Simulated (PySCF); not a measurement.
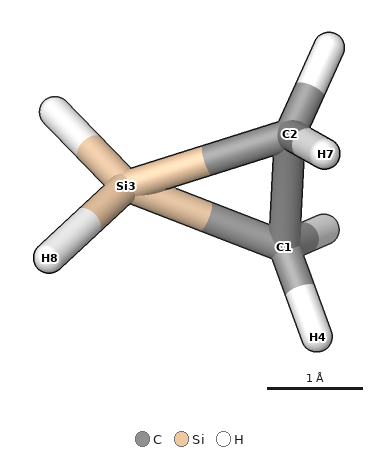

The input geometry (stick view, seen at a tilt; atoms are numbered from 1 in the order of the input). Bond lengths as drawn: C–C 1.52 Å, C–H 1.07 to 1.11 Å, C–Si 1.84 to 1.87 Å and H–Si 1.44 to 1.47 Å.

**Run report: C2H6Si, geometry relaxation**

System: C2H6Si, SMILES C1C[SiH2]1.
Method: PBE0-D3(BJ)/def2-SVP geometry optimisation, gas phase (PySCF 2.14.0).

Log:
```
step   0  E = -368.89911606  max force = 0.019656
step   1  E = -368.90160627  max force = 0.003892
step   2  E = -368.90163918  max force = 0.000638
step   3  E = -368.90164287  max force = 0.000540
step   4  E = -368.90164484  max force = 0.000374
optimisation converged
```

Trajectory as extended XYZ (Å, eV, eV/Å), 5 frames, from step=0 to step=4:
```
9
Properties=species:S:1:pos:R:3:forces:R:3 step=0 energy=-10038.25625
C    -0.5977    0.6751    0.1986   -0.5022   0.9777  -1.0108
C    -0.5150   -0.7457   -0.3223    0.4374   0.1768   0.0575
Si    1.1231    0.0413    0.1102   -0.2888  -0.3676   0.2677
H    -1.0797    0.8270    1.1440   -0.3074   0.0488   0.8633
H    -0.9614    1.4267   -0.5344    0.3191  -0.2414   0.2971
H    -0.7858   -0.8899   -1.3574   -0.0535  -0.1103  -0.5744
H    -0.9281   -1.5053    0.3159   -0.1913  -0.6210   0.4515
H     1.8021   -0.3444    1.3541    0.1165  -0.1064   0.2626
H     2.0004    0.4980   -0.9424    0.4702   0.2433  -0.6144
9
Properties=species:S:1:pos:R:3:forces:R:3 step=1 energy=-10038.32401
C    -0.5924    0.7136    0.2033   -0.0518  -0.0152   0.2001
C    -0.5184   -0.7282   -0.3202   -0.0849  -0.0799  -0.0396
Si    1.1287    0.0123    0.1260    0.0709   0.0348  -0.0384
H    -1.0723    0.8641    1.1796    0.0546  -0.0241  -0.0710
H    -0.8766    1.4843   -0.5171   -0.0246   0.0662  -0.0849
H    -0.7755   -0.8813   -1.3754    0.0370  -0.0060   0.0343
H    -0.9380   -1.5102    0.3260    0.0307   0.0566  -0.0325
H     1.8061   -0.4128    1.3748   -0.0109  -0.0145   0.0330
H     2.0434    0.4705   -0.9510   -0.0210  -0.0178  -0.0011
9
Properties=species:S:1:pos:R:3:forces:R:3 step=2 energy=-10038.32491
C    -0.5929    0.7145    0.2057   -0.0231   0.0250  -0.0109
C    -0.5191   -0.7276   -0.3205   -0.0244  -0.0062  -0.0130
Si    1.1292    0.0132    0.1238    0.0328   0.0100   0.0247
H    -1.0687    0.8627    1.1816    0.0159  -0.0110  -0.0001
H    -0.8792    1.4875   -0.5167    0.0010  -0.0133   0.0028
H    -0.7691   -0.8826   -1.3760    0.0036   0.0039   0.0013
H    -0.9374   -1.5080    0.3250    0.0061   0.0025  -0.0009
H     1.7992   -0.4136    1.3778   -0.0031  -0.0020   0.0002
H     2.0431    0.4662   -0.9548   -0.0088  -0.0089  -0.0041
9
Properties=species:S:1:pos:R:3:forces:R:3 step=3 energy=-10038.32501
C    -0.5930    0.7152    0.2056   -0.0057   0.0094  -0.0278
C    -0.5196   -0.7268   -0.3212   -0.0050   0.0032   0.0020
Si    1.1294    0.0134    0.1249    0.0103   0.0042   0.0158
H    -1.0672    0.8624    1.1820    0.0041  -0.0056   0.0103
H    -0.8799    1.4875   -0.5171    0.0013  -0.0053   0.0066
H    -0.7682   -0.8813   -1.3768    0.0019   0.0035  -0.0033
H    -0.9375   -1.5073    0.3240   -0.0016  -0.0047   0.0027
H     1.7982   -0.4139    1.3795   -0.0035  -0.0007  -0.0016
H     2.0428    0.4631   -0.9550   -0.0019  -0.0039  -0.0048
9
Properties=species:S:1:pos:R:3:forces:R:3 step=4 energy=-10038.32506
C    -0.5930    0.7161    0.2051    0.0045  -0.0047  -0.0192
C    -0.5202   -0.7257   -0.3218    0.0070   0.0031   0.0103
Si    1.1295    0.0133    0.1262   -0.0057  -0.0005   0.0029
H    -1.0654    0.8621    1.1825   -0.0003  -0.0004   0.0061
H    -0.8799    1.4884   -0.5172   -0.0017   0.0037   0.0049
H    -0.7665   -0.8795   -1.3780   -0.0002   0.0017  -0.0024
H    -0.9386   -1.5065    0.3228   -0.0048  -0.0025  -0.0015
H     1.7958   -0.4149    1.3815   -0.0001   0.0005  -0.0001
H     2.0432    0.4590   -0.9551    0.0014  -0.0009  -0.0009
```

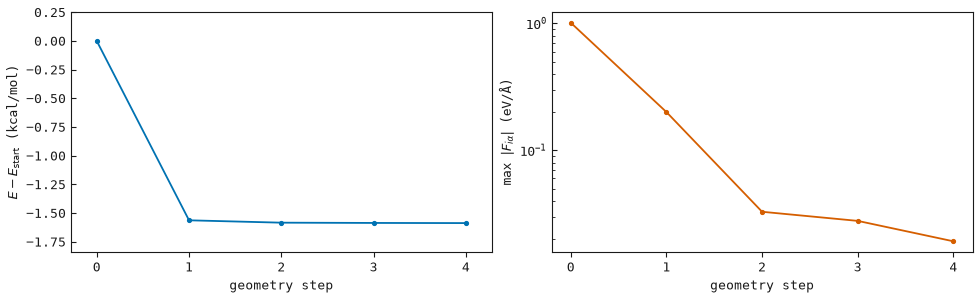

Progress of the relaxation, step by step (steps are counted from 0).

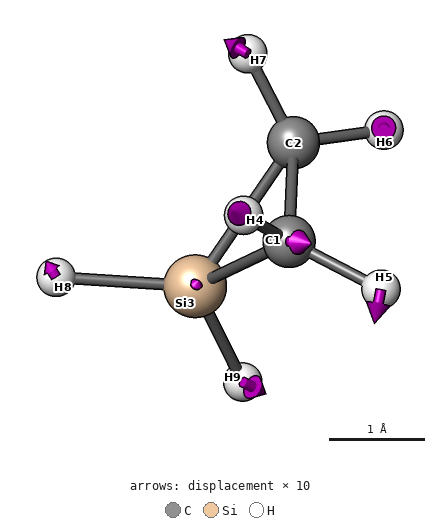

The starting structure with the displacements as pink arrows, magnified 10 times (ball-and-stick view, seen at a tilt). The two geometries are laid on each other by the best rigid fit. The largest move after the best rigid fit is that of H5, 0.038 Å. By element the largest moves are H 0.038 Å, C 0.037 Å, Si 0.010 Å. Distances before and after: Si3–H9 1.444 → 1.484 Å, C1–Si3 1.836 → 1.862 Å, C1–H4 1.072 → 1.095 Å, C1–C2 1.516 → 1.537 Å. Among the angles that change: H4–C1–H5 109.8° → 112.4°. Over 4 geometry steps the energy falls by 1.59 kcal/mol. The largest force component goes from 1 to 0.019 eV/Å. (Atoms are counted from 1 in the order of the input.)

The run was set up as follows.

The input:
```
{"job": {"xc": "PBE0", "basis": "def2-SVP", "d3": "d3bj", "grid": 1, "shake": 0.01, "kind": "geom"}, "charge": 0, "multiplicity": 1}
C     -0.597730     0.675130     0.198570
C     -0.515040    -0.745660    -0.322340
Si     1.123100     0.041310     0.110160
H     -1.079700     0.827000     1.143990
H     -0.961440     1.426710    -0.534430
H     -0.785840    -0.889930    -1.357360
H     -0.928070    -1.505330     0.315940
H      1.802070    -0.344380     1.354090
H      2.000450     0.498000    -0.942350
```

The first line tells a small driver script what to run in PySCF; the rest is the geometry in Å.

Command:
```bash
OMP_NUM_THREADS=1 python <driver script> task.json out
```

Key numbers:

```json
{"quantity": "outcome", "value": "converged"}
{"quantity": "total energy", "value": "−368.901645 hartree"}
{"quantity": "dipole moment", "value": "0.07 D"}
{"quantity": "point group", "value": "C2v"}
{"quantity": "hardware", "value": "1 CPU thread, shared host"}
{"quantity": "wall time", "value": "13 s"}
{"quantity": "peak memory", "value": "0.33 GiB"}
```

Hardware used: one thread of Arm Neoverse N1. The machine was shared with other jobs.
